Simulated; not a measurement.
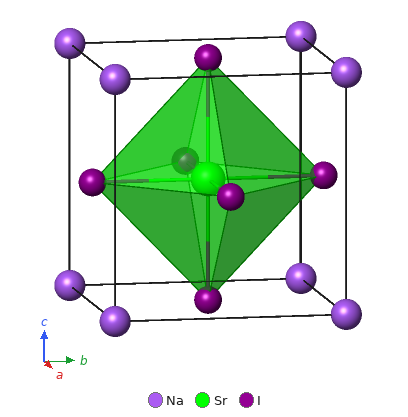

The image is a polyhedral drawing of a crystal, viewed slightly off an axis. The outline marks the conventional unit cell.

NaSrI₃, space group P4/mmm (No. 123), a = 6.398 Å, b = 6.398 Å, c = 6.654 Å, α = 90.00°, β = 90.00°, γ = 90.00°. Provenance: a structure type filled with these elements by a generator (whether the compound takes this form wasn't checked). The cell was then strained or its atoms displaced on purpose. A calculation with the program used it as input.

This one geometry was computed with an electronic-structure code (DFT, plane waves, PAW) at three levels of theory: HSE06, r2SCAN and PBE. It was relaxed with r2SCAN and then strained.

How does the band gap change with the level of theory?

Answer. PBE: a gap of 2.34 eV, indirect; r2SCAN: a gap of 3.06 eV, indirect; HSE06: a gap of 3.29 eV, indirect.

Collect the results in a table.

Answer.
| level | cutoff (eV) | k-mesh of the run's cell | gap (eV) | pressure (GPa) |
| --- | --- | --- | --- | --- |
| HSE06 | 420 | 2×2×2 | 3.29 | -0.3 |
| r2SCAN | 500 | 4×4×4 | 3.06 | -0.5 |
| PBE | 420 | 4×4×4 | 2.34 | -0.3 |

Gaps are taken on the k-mesh, the band path or extra points of each run.

Wall times with 5 atoms in the input: PBE single point, 17 s; r2SCAN single point, 34 s; HSE06 single point, 3 min. They ran on 2 threads (processor not recorded). Launch command: `dft run input.yaml --threads 2 --pin off --max-ram 2211MiB --backend cpu --events-out ev --progress --plain --runs-dir out`. Each time covers all that its run computed. The program was a development build.
